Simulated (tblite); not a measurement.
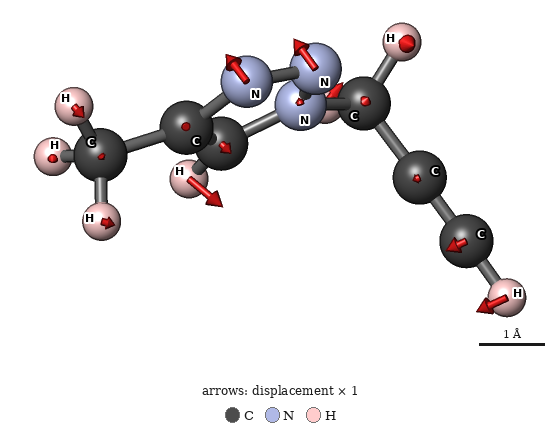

A relaxation of C6H7N3. The starting structure is drawn; red arrows show the displacements, at their true length. The two geometries are superimposed by the best rigid fit.

The picture is a ball-and-stick view, seen at a tilt.

All numbers below come from tblite 0.8.0, GFN2-xTB geometry optimisation, gas phase. 

**What happened in the run?**

The atom that moves furthest after the best rigid fit is an H atom (0.71 Å). Largest moves by element: H 0.71 Å, N 0.64 Å, C 0.37 Å. Among the contacts that change: N–N 1.342 → 1.279 Å, C–H 1.124 → 1.089 Å, C–N 1.467 → 1.441 Å, C–H 1.075 → 1.049 Å. Bond angles that change, for instance: C–C–H 125.1° → 133.0°, N–C–H 129.3° → 122.7°, H–C–H 114.0° → 109.1°. Groups turn about C–N by about 35°, C–C by about 25°. The energy falls by 7.71 kcal/mol in 76 geometry steps. The run took 0.7 s on 1 thread of Arm Neoverse N1, on a shared host.
